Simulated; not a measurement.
Run report: B2H4F2, single-point calculation

System: B2H4F2, SMILES [BH2-]1[F+][BH2-][F+]1.
Method: PBE/def2-TZVP, RKS.

The geometry was optimised with B3LYP/def2-SVP.

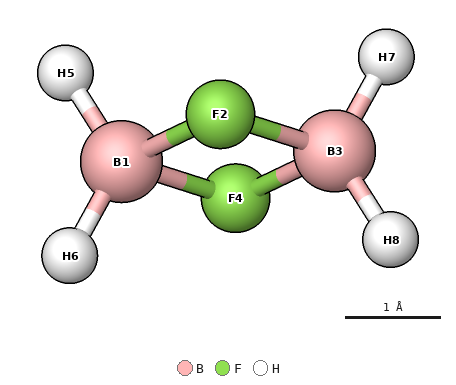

Figure 1. The structure as given in the input (ball-and-stick view, seen at a tilt; atoms are numbered from 1 in the order of the input). Bond lengths as drawn: B–F 1.55 Å and B–H 1.20 Å.

Results in brief:

- outcome: converged
- total energy: −251.661545 hartree
- basis functions: 148
- SCF solution under orbital rotations: stable
- hardware: 1 thread of Arm Neoverse V1, 24 GiB of memory available, shared host
- wall time: 2.6 s
- peak memory: 0.14 GiB

The input:
```yaml
crystal:
  periodic: [false, false, false]
  atoms:
    - {symbol: B, position_ang: [-0.496612, 0.964035, -0.299011]}
    - {symbol: F, position_ang: [0.638709, 0.537326, 0.672340]}
    - {symbol: B, position_ang: [0.496587, -0.964041, 0.298984]}
    - {symbol: F, position_ang: [-0.638487, -0.537293, -0.672643]}
    - {symbol: H, position_ang: [-0.038890, 1.577319, -1.223474]}
    - {symbol: H, position_ang: [-1.456639, 1.326283, 0.323394]}
    - {symbol: H, position_ang: [1.456671, -1.326651, -0.323118]}
    - {symbol: H, position_ang: [0.038560, -1.576979, 1.223529]}
basis:
  gaussian: {orbitals: def2-TZVP}
hamiltonian: {xc: {name: PBE}}
```

Launch command:
```bash
dft run molecule.yaml --threads 1 --pin off --max-ram 3480MiB --events-out events.jsonl --progress --plain --runs-dir runs
```

Log:
```
Functional definition: PBE
  name "PBE"
  parameter kappa = 0.804
  parameter beta = 0.06672455060314922
  exchange = pbe_x(kappa = kappa, mu = beta*pi^2/3)
  correlation = pbe_c(beta = beta)
826 factors; their error is unknown
mean field evaluation 1: about -6845.9235 eV, gradient 3.0e1 eV
mean field evaluation 2: about -6846.4295 eV, gradient 3.1e1 eV
mean field evaluation 4: about -6848.0624 eV, gradient 2.3e0 eV
mean field evaluation 8: about -6848.0738 eV, gradient 3.9e-2 eV
mean field -6848.05946284 eV, -251.6615434778 hartree, gradient 5.5e-5 eV, S^2 0.000000; 0 other end points of the search recorded, 0 dependent functions left out
reference -6848.05950521 eV, -251.6615450350 hartree; 16, 16 occupied and 132, 132 virtual orbitals, 826 factors
Total energy: -6848.05950521 eV, -251.6615450350 hartree
```
